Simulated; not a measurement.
# Phonon sideband

A model of a colour centre with displaced harmonic modes; the modes are chosen for illustration and stand for no material. The left panel shows two vibrations and how strongly an electronic transition excites each, the right one the spectrum that follows at 0 K. The transition without any vibration lies at 5.317 eV (dashed).

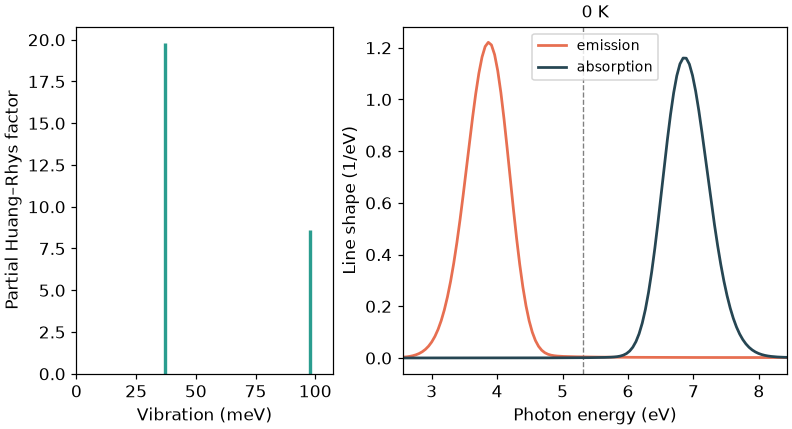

The Huang–Rhys factors add up to 28.41, the mean number of quanta that the transition leaves behind at low temperature. The mode at 97.6 meV carries the largest part of the relaxation energy, which is 1.57 eV in all. At absolute zero the zero-phonon line has a share exp(−28.41) = 4.6 × 10⁻¹³ of the line shape, before the factor of the photon energy that emission and absorption add, so the spectrum is all sideband. Emission peaks at 3.866 eV and absorption at 6.842 eV, on either side of the zero-phonon line.

Values given without a source come from calculations.

Run time: 0.45 s on 1 thread of Intel Xeon 6975P-C (Granite Rapids), shared host (sum-sidebands (post-processing)).
